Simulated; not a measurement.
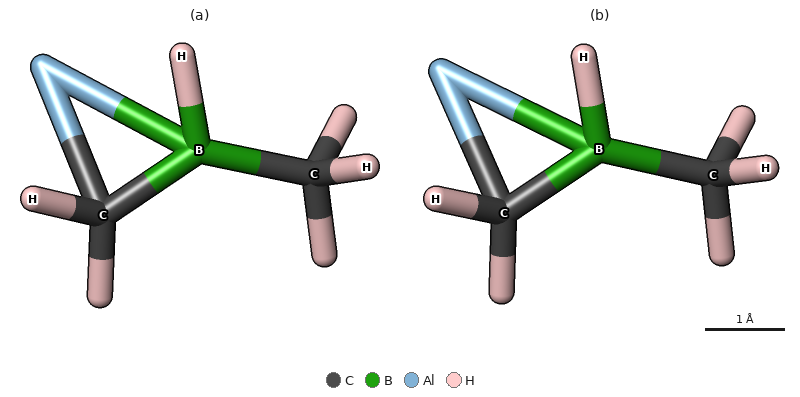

The structure of C2H6AlB before (left) and after (right) a relaxation, at one scale.

The picture is a stick view, seen face on.



The calculation used RKS PBE0-D4/def2-TZVP.

Input
```yaml
crystal:
  periodic: [false, false, false]
  atoms:
    - {symbol: C, position_ang: [-0.589988, 0.024043, -1.541831]}
    - {symbol: B, position_ang: [0.192545, 0.197930, -0.186595]}
    - {symbol: C, position_ang: [1.144292, -0.707219, 0.501536]}
    - {symbol: Al, position_ang: [-0.069671, -0.089113, 2.170927]}
    - {symbol: H, position_ang: [-0.338894, -0.916110, -2.073175]}
    - {symbol: H, position_ang: [-0.332798, 0.869409, -2.219575]}
    - {symbol: H, position_ang: [-1.692533, 0.079183, -1.407523]}
    - {symbol: H, position_ang: [1.862764, -0.322808, 1.273349]}
    - {symbol: H, position_ang: [1.474982, -1.687033, 0.117883]}
    - {symbol: H, position_ang: [-0.197394, 1.179735, 0.521805]}
basis:
  gaussian: {orbitals: def2-TZVP}
hamiltonian: {xc: pbe0, dispersion: d4}
relax: {f_tol: 0.005, max_steps: 200}
```

Launched with:
```bash
dft run in.yaml --threads 2 --pin off --events-out ev --progress --plain --max-ram 4352MiB
```

### What changed between the two?

Over 6 accepted moves (7 points after the start) the energy falls by 0.037 eV. Largest force component: 0.54 eV/Å at the start, 0.0035 eV/Å at the end. The line search rejected the trial step at point 6 of the run, counted from 0. The largest move after the best rigid fit is that of Al4, 0.081 Å. By element the largest moves are Al 0.081 Å, H 0.054 Å, C 0.031 Å, B 0.026 Å. Among the contacts that change: C3–Al4 2.155 → 2.110 Å, B2–H10 1.272 → 1.245 Å, C3–H9 1.103 → 1.086 Å, C1–H6 1.114 → 1.097 Å. Among the angles between lasting bonds that change: Al4–B2–H10 60.6° → 64.1°, Al4–C3–H9 133.9° → 131.2°, B2–C3–Al4 79.8° → 82.3°.

Time and hardware: the PBE0-D4/def2-TZVP run behind this (10 atoms in its input) took 35 s of wall time on 2 threads of Arm Neoverse V1. The host was shared, so the time is rough. The program was a development build.
